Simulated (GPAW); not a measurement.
# 1T-ZrSeTe monolayer: simulated STM images

Wanted: filled- and empty-state images of 1T-ZrSeTe monolayer, with its work function.

Main program and level: GPAW 26.7.0; GPAW, PAW setups; layer in a repeated cell with vacuum, relaxation of atoms and in-plane cell, in the first sound run; inputs show where later runs differ.

**1. Starting point**

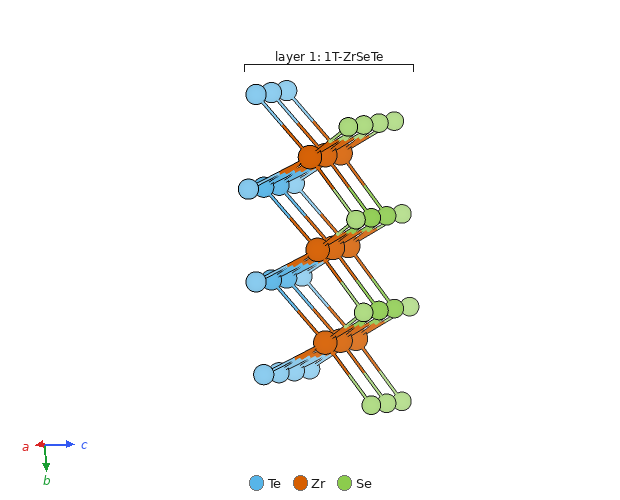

The starting structure, seen from the side, with the c axis across the page (tellurium blue, zirconium orange, selenium green). 2×2×1 cells are drawn. Some periodic images of atoms are drawn too.

The cell holds 3 atoms: 1 Te, 1 Zr and 1 Se. Its edges and angles: a = 3.885 Å, b = 3.885 Å, c = 17.622 Å, α = 90.0°, β = 90.0°, γ = 120.0°. Vacuum lies along c.

**2. Relaxation**

The atoms are relaxed first, since the surface dipole, and with it the work function, follows the positions of the outer layers.

run.py reads:

```python
import json
import numpy as np
from ase import Atoms
from ase.filters import FrechetCellFilter
from ase.optimize import BFGS
from gpaw import GPAW, PW

slab = Atoms(
    ['Te', 'Zr', 'Se'],
    positions=[
        [1.94250, 1.12150, 7.00000],
        [0.00000, 0.00000, 8.95437],
        [-0.00000, 2.24301, 10.62198]],
    cell=[[3.885, 0.0, 0.0], [-1.9425, 3.36451, 0.0], [0.0, 0.0, 17.622]],
    pbc=[True, True, True])

slab.calc = GPAW(mode=PW(600), xc='PBE', kpts={'size': (9, 9, 1), 'gamma': True},
                 occupations={'name': 'fermi-dirac', 'width': 0.05}, nbands='160%',
                 convergence={'density': 1e-05}, maxiter=200,
                 symmetry={'tolerance': 1e-3}, txt='slab.txt')
result = {}
# The in-plane cell is free; stress needs a cell that repeats along all three vectors
path = []
opt = BFGS(FrechetCellFilter(slab, mask=[1, 1, 0, 0, 0, 1]), maxstep=0.2)
opt.attach(lambda: path.append((slab.get_potential_energy(), slab.positions.tolist(), slab.get_forces().tolist())))
result['relaxed'] = bool(opt.run(fmax=0.02, steps=45))
result['path'] = path
result['cell'] = slab.cell.tolist()
print('in-plane lattice', slab.cell.cellpar().round(4)[[0, 1, 5]])
energy = slab.get_potential_energy()
fermi = slab.calc.get_fermi_level()
v = slab.calc.get_electrostatic_potential().mean((0, 1)) - fermi
n = slab.calc.get_pseudo_density().mean((0, 1))
L = slab.cell[2, 2]
z = np.arange(len(v)) * L / len(v)
low, high = slab.positions[:, 2].min(), slab.positions[:, 2].max()
below, above = np.interp([low - 4.8, high + 4.8], z, v)
slopes = [np.interp(x, z, np.gradient(v, z)) for x in (low - 4.8, high + 4.8)]
eps = np.array([[slab.calc.get_eigenvalues(k, s) for k in range(len(slab.calc.get_ibz_k_points()))]
                for s in range(slab.calc.get_number_of_spins())]) - fermi
top, bottom = eps[eps < 0].max(), eps[eps > 0].min()
dipole = slab.get_dipole_moment()[2]
print(f'energy {energy:.4f} eV, Fermi level {fermi:.4f} eV, dipole {dipole:.5f} e A')
print(f'potential 4.8 A off the faces, from the Fermi level: lower {below:.4f} eV, upper {above:.4f} eV')
print(f'slope of the potential there: lower {slopes[0]:.5f}, upper {slopes[1]:.5f} eV/A')
print(f'nearest levels on the mesh: {top:.4f} and {bottom:.4f} eV')
print('magnetic moment', round(slab.get_magnetic_moment(), 3))
result.update(energy=energy, fermi=fermi, dipole=dipole, below=below, above=above, slopes=slopes, edges=[top, bottom],
              z=z.tolist(), v=v.tolist(), n=n.tolist(), positions=slab.positions.tolist(),
              forces=slab.get_forces(apply_constraint=False).tolist(), moments=slab.get_magnetic_moments().tolist())
json.dump(result, open('result.json', 'w'))
```

Run with:

```bash
OMP_NUM_THREADS=1 OPENBLAS_NUM_THREADS=1 python run.py
```

The program printed:

```text
Step          Energy          fmax
BFGS:    0      -17.334390        1.356310
BFGS:    1      -17.380379        1.141344
BFGS:    2      -17.473640        0.312929
BFGS:    3      -17.477948        0.226244
BFGS:    4      -17.480296        0.184325
BFGS:    5      -17.486118        0.175449
BFGS:    6      -17.487601        0.179148
BFGS:    7      -17.489578        0.108846
BFGS:    8      -17.490460        0.060134
BFGS:    9      -17.490790        0.015017
in-plane lattice [  3.8771   3.8771 120.    ]
energy -17.4879 eV, Fermi level -0.8050 eV, dipole -0.00219 e A
potential 4.8 A off the faces, from the Fermi level: lower 4.9073 eV, upper 4.9147 eV
slope of the potential there: lower -0.00176, upper -0.00157 eV/A
nearest levels on the mesh: -0.2981 and 0.0419 eV
magnetic moment 0.0
```

Elapsed: 6.1 min, on 1 thread of Arm Neoverse V1, shared host; peak memory 0.41 GiB.

This step gave:

- dipole along the normal: -0.002191 e·Å
- levels nearest the Fermi level on the mesh: -0.2981, 0.04191 eV from the Fermi level

Electrostatic potential energy of an electron (without an applied field's), less the Fermi level, planar mean against z:

| z (Å) | electrostatic potential energy of an electron (without an applied field's), less the Fermi level, planar mean (eV) |
| --- | --- |
| 0 | 4.91 |
| 1 | 4.91 |
| 2 | 4.91 |
| 3 | 4.91 |
| 4 | 4.90 |
| 5 | 4.76 |
| 6 | 2.49 |
| 7 | -15.5 |
| 8 | -3.33 |
| 9 | -15.4 |
| 10 | -7.63 |
| 11 | -2.94 |
| 12 | 4.51 |
| 13 | 4.90 |
| 14 | 4.92 |
| 15 | 4.92 |
| 16 | 4.91 |
| 17 | 4.91 |

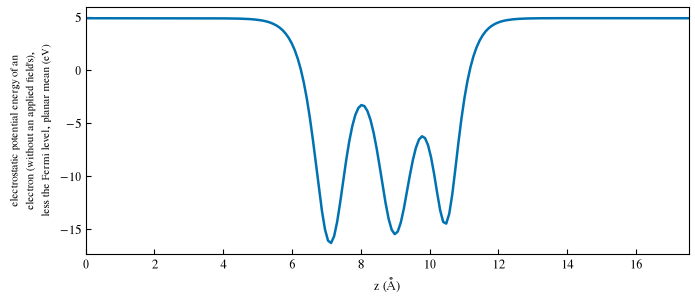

Electrostatic potential energy of an electron (without an applied field's), less the Fermi level, planar mean against z.

The pseudo valence density, planar mean oscillates, so the rows of the table below give means over windows of 1 Å about each position, cut where the curve ends. Its maxima inside the range that stand out by 2 % of the span (Å: e/Å³): 6.5: 0.246, 7.8: 0.301, 9.0: 0.837, 10.9: 0.287. Its minima: 7.0: 0.0986, 8.1: 0.270, 10.6: 0.194.

Pseudo valence density, planar mean against z; means over each step:

| z (Å) | pseudo valence density, planar mean (e/Å³) |
| --- | --- |
| 3 | 3.1e-5 |
| 4 | 5.3e-4 |
| 5 | 0.00907 |
| 6 | 0.113 |
| 7 | 0.184 |
| 8 | 0.301 |
| 9 | 0.653 |
| 10 | 0.339 |
| 11 | 0.212 |
| 12 | 0.0306 |
| 13 | 0.00146 |
| 14 | 7.2e-5 |

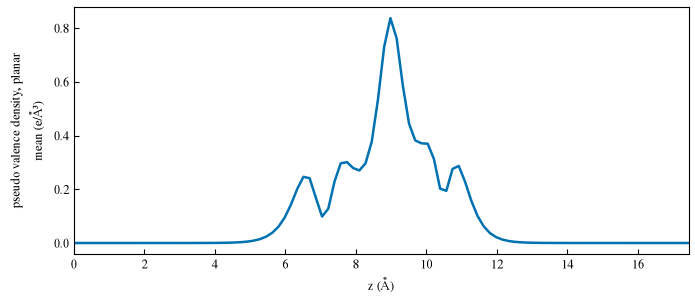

Pseudo valence density, planar mean against z.

The relaxation lowered the energy of the cell by 0.158 eV (energies extrapolated to zero smearing; the optimiser's log prints free energies). The largest force left on a free atom is 0.015 eV/Å.

**3. The slab's potential**

The work function is the vacuum plateau of the electrostatic potential less the Fermi level; a dipole layer lets the two faces have plateaus of their own.

This step: GPAW, PAW setups; slab in vacuum (GPAW 26.7.0).

The cell differs from the one that the last finished run ended in (c 17.622 → 17.370 Å).

run.py reads:

```python
import json
import numpy as np
from ase import Atoms
from ase.dft.stm import STM
from gpaw import GPAW, PW

slab = Atoms(
    ['Te', 'Zr', 'Se'],
    positions=[
        [1.93854, 1.11921, 7.00000],
        [-0.00000, -0.00000, 8.88747],
        [0.00000, 2.23844, 10.37001]],
    cell=[[3.87708, 0.0, 0.0], [-1.93854, 3.35765, 0.0], [0.0, 0.0, 17.37]],
    pbc=[True, True, False])

slab.calc = GPAW(mode=PW(400), xc='PBE', kpts={'size': (9, 9, 1), 'gamma': True},
                 occupations={'name': 'fermi-dirac', 'width': 0.05}, nbands='160%',
                 convergence={'density': 1e-05}, maxiter=200,
                 poissonsolver={'dipolelayer': 'xy'},
                 symmetry={'tolerance': 1e-3}, txt='slab.txt')
result = {}
energy = slab.get_potential_energy()
fermi = slab.calc.get_fermi_level()
v = slab.calc.get_electrostatic_potential().mean((0, 1)) - fermi
n = slab.calc.get_pseudo_density().mean((0, 1))
L = slab.cell[2, 2]
z = np.arange(len(v)) * L / len(v)
low, high = slab.positions[:, 2].min(), slab.positions[:, 2].max()
below, above = np.interp([low - 4.8, high + 4.8], z, v)
slopes = [np.interp(x, z, np.gradient(v, z)) for x in (low - 4.8, high + 4.8)]
eps = np.array([[slab.calc.get_eigenvalues(k, s) for k in range(len(slab.calc.get_ibz_k_points()))]
                for s in range(slab.calc.get_number_of_spins())]) - fermi
top, bottom = eps[eps < 0].max(), eps[eps > 0].min()
dipole = slab.get_dipole_moment()[2]
print(f'energy {energy:.4f} eV, Fermi level {fermi:.4f} eV, dipole {dipole:.5f} e A')
print(f'potential 4.8 A off the faces, from the Fermi level: lower {below:.4f} eV, upper {above:.4f} eV')
print(f'slope of the potential there: lower {slopes[0]:.5f}, upper {slopes[1]:.5f} eV/A')
print(f'nearest levels on the mesh: {top:.4f} and {bottom:.4f} eV')
print('magnetic moment', round(slab.get_magnetic_moment(), 3))
result.update(energy=energy, fermi=fermi, dipole=dipole, below=below, above=above, slopes=slopes, edges=[top, bottom],
              z=z.tolist(), v=v.tolist(), n=n.tolist(), positions=slab.positions.tolist(),
              forces=slab.get_forces(apply_constraint=False).tolist(), moments=slab.get_magnetic_moments().tolist())

# Images need the states of the whole zone, up to time reversal
slab.calc = slab.calc.fixed_density(symmetry={'point_group': False}, txt='states.txt', nbands='220%',
                                    convergence={'bands': 'CBM+0.8'})
stm = STM(slab)
result['stm'] = []
for bias in [-0.5, 0.5]:
    height = high + 3.0
    current = stm.get_averaged_current(bias, height)
    x, y, h = stm.scan(bias, current)
    i, f = divmod(height / L * stm.ldos.shape[2], 1)
    I = abs((1 - f) * stm.ldos[:, :, int(i)] + f * stm.ldos[:, :, int(i) + 1])
    print(f'bias {bias} V: mean current at 3.0 A {current:.4e}, corrugation {np.ptp(h):.4f} A')
    result['stm'].append(dict(bias=bias, current=current, h=(h - high).tolist(), I=I.tolist()))
json.dump(result, open('result.json', 'w'))
```

The program printed:

```text
energy -17.4023 eV, Fermi level -0.7463 eV, dipole -0.00165 e A
potential 4.8 A off the faces, from the Fermi level: lower 4.9020 eV, upper 4.9224 eV
slope of the potential there: lower -0.00019, upper 0.00003 eV/A
nearest levels on the mesh: -0.2975 and 0.0419 eV
magnetic moment 0.0
bias -0.5 V: mean current at 3.0 A 4.9338e-08, corrugation 13.4995 A
bias 0.5 V: mean current at 3.0 A 1.3598e-05, corrugation 0.7941 A
```

The job ended after 80 s (1 thread; peak memory 0.33 GiB).

This step gave:

```
dipole along the normal                    : -0.001652 e·Å
levels nearest the Fermi level on the mesh : -0.2975, 0.04189 eV from the Fermi level
upper work function                        : 4.922 eV
lower work function                        : 4.902 eV
corrugation 0.5                            : 0.7941 Å
```

Electrostatic potential energy of an electron (without an applied field's), less the Fermi level, planar mean against z:

| z (Å) | electrostatic potential energy of an electron (without an applied field's), less the Fermi level, planar mean (eV) |
| --- | --- |
| 0 | 4.91 |
| 2 | 4.90 |
| 4 | 4.89 |
| 6 | 1.68 |
| 8 | -3.44 |
| 10 | -9.30 |
| 12 | 4.63 |
| 14 | 4.92 |
| 16 | 4.92 |

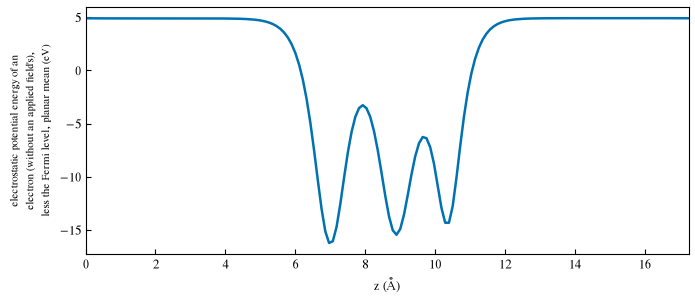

Electrostatic potential energy of an electron (without an applied field's), less the Fermi level, planar mean against z.

The pseudo valence density, planar mean oscillates, so the rows of the table below give means over windows of 1 Å about each position, cut where the curve ends. Its maxima inside the range that stand out by 2 % of the span (Å: e/Å³): 6.4: 0.249, 7.5: 0.302, 8.8: 0.804, 10.7: 0.293. Its minima: 7.1: 0.110, 7.9: 0.270, 10.3: 0.201.

Pseudo valence density, planar mean against z; means over each step:

| z (Å) | pseudo valence density, planar mean (e/Å³) |
| --- | --- |
| 3 | 4.4e-5 |
| 4 | 7.1e-4 |
| 5 | 0.0126 |
| 6 | 0.135 |
| 7 | 0.188 |
| 8 | 0.325 |
| 9 | 0.646 |
| 10 | 0.316 |
| 11 | 0.197 |
| 12 | 0.0232 |
| 13 | 0.00110 |
| 14 | 5.1e-5 |

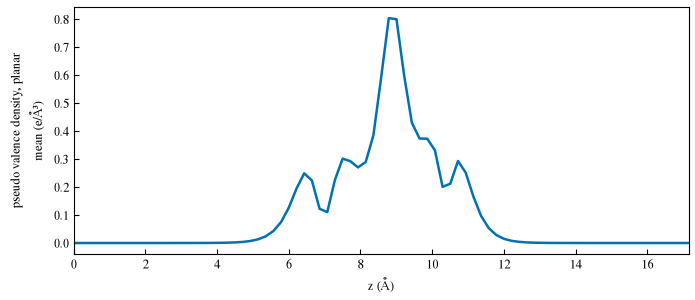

Pseudo valence density, planar mean against z.

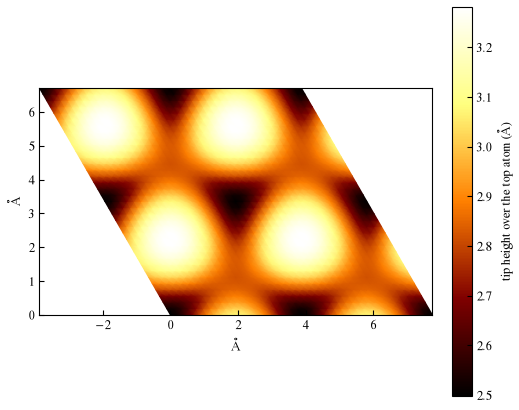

Tip height over the top atom over a1 and a2. Sample bias 0.5 V, constant current at the mean current 3.0 Å over the top atom. The cell is repeated, with its origin at the lower left corner.

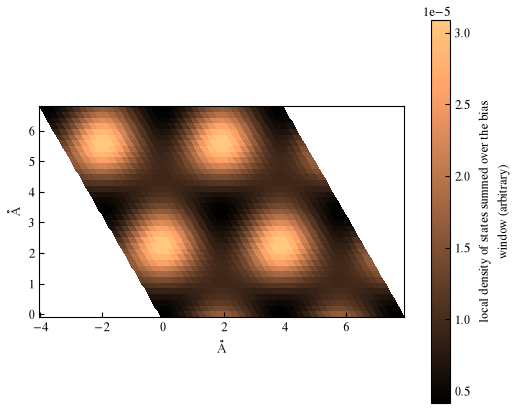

Local density of states summed over the bias window over a1 and a2. Sample bias 0.5 V, constant height 3.0 Å over the top atom. The cell is repeated, with its origin at the lower left corner.

The potential is flat to 1.9e-4 eV/Å where it is read, so the vacuum is wide enough. At -0.5 V the search found no usable constant-current contour near the set height, so the printed corrugation is no image; it is left out.

**4. A changed run**

One more run, with changed settings.

Changes to run.py since step 3:

```diff
@@ -3,3 +3,2 @@
 from ase import Atoms
-from ase.dft.stm import STM
 from gpaw import GPAW, PW
@@ -15,5 +14,5 @@
 
-slab.calc = GPAW(mode=PW(400), xc='PBE', kpts={'size': (9, 9, 1), 'gamma': True},
+slab.calc = GPAW(mode=PW(100), xc='PBE', kpts={'size': (9, 9, 1), 'gamma': True},
                  occupations={'name': 'fermi-dirac', 'width': 0.05}, nbands='160%',
-                 convergence={'density': 1e-05}, maxiter=200,
+                 convergence={'density': 1e-05}, maxiter=50,
                  poissonsolver={'dipolelayer': 'xy'},
@@ -42,16 +41,2 @@
               forces=slab.get_forces(apply_constraint=False).tolist(), moments=slab.get_magnetic_moments().tolist())
-
-# Images need the states of the whole zone, up to time reversal
-slab.calc = slab.calc.fixed_density(symmetry={'point_group': False}, txt='states.txt', nbands='220%',
-                                    convergence={'bands': 'CBM+0.8'})
-stm = STM(slab)
-result['stm'] = []
-for bias in [-0.5, 0.5]:
-    height = high + 3.0
-    current = stm.get_averaged_current(bias, height)
-    x, y, h = stm.scan(bias, current)
-    i, f = divmod(height / L * stm.ldos.shape[2], 1)
-    I = abs((1 - f) * stm.ldos[:, :, int(i)] + f * stm.ldos[:, :, int(i) + 1])
-    print(f'bias {bias} V: mean current at 3.0 A {current:.4e}, corrugation {np.ptp(h):.4f} A')
-    result['stm'].append(dict(bias=bias, current=current, h=(h - high).tolist(), I=I.tolist()))
 json.dump(result, open('result.json', 'w'))
```

The program printed:

```text
energy -12.2470 eV, Fermi level -0.4767 eV, dipole 0.00127 e A
potential 4.8 A off the faces, from the Fermi level: lower 4.7981 eV, upper 4.7442 eV
slope of the potential there: lower -0.01164, upper 0.00661 eV/A
nearest levels on the mesh: -0.3770 and 0.0401 eV
magnetic moment 0.0
```

It took 5.1 s on 1 thread; peak memory 0.13 GiB.

The run finished. A setting was moved off its sound value on purpose, so it serves as a test and not as the result.

The fault put into the input: a cutoff far too low (ecut = 100).

The two runs compared:

| quantity | this run | sound run | difference |
| --- | --- | --- | --- |
| upper work function (eV) | 4.7442 | 4.9224 | -0.178 |
| lower work function (eV) | 4.7981 | 4.9020 | -0.104 |

One result that differs is the upper work function, 4.74 eV against 4.92 eV.

**5. What came out**

- work function, upper and lower face: 4.922 and 4.902 eV
- dipole along the normal: -0.00165 e Å
- corrugation at 0.5 V: 0.794 Å

In words: At 0.5 V the tip height varies by 0.79 Å over the cell. Negative sample bias images filled states, positive bias empty ones. The images are of Tersoff-Hamann type: an s-wave tip, no tip-sample forces, heights closer than in a microscope. The small printed dipole stands for a step of 23 meV from the lower to the upper face, and the probes find 20 meV; values this small are near the numerical noise of both. A level lies at the Fermi level, so the layer came out without a gap at this level of theory, however far the next level lies. The layer's cell and atoms come from the relaxation; spin-orbit coupling and temperature are left out.

[Logs are printed without paths, hosts, clocks, repeated set-up lines and the standing remarks that a program may print on its own settings, such as how far it seeks lower states.]

[Hosts, paths, dates, database ids (printed as entryN), source tags and the programs' standing remarks are cut or masked in the printed files.]
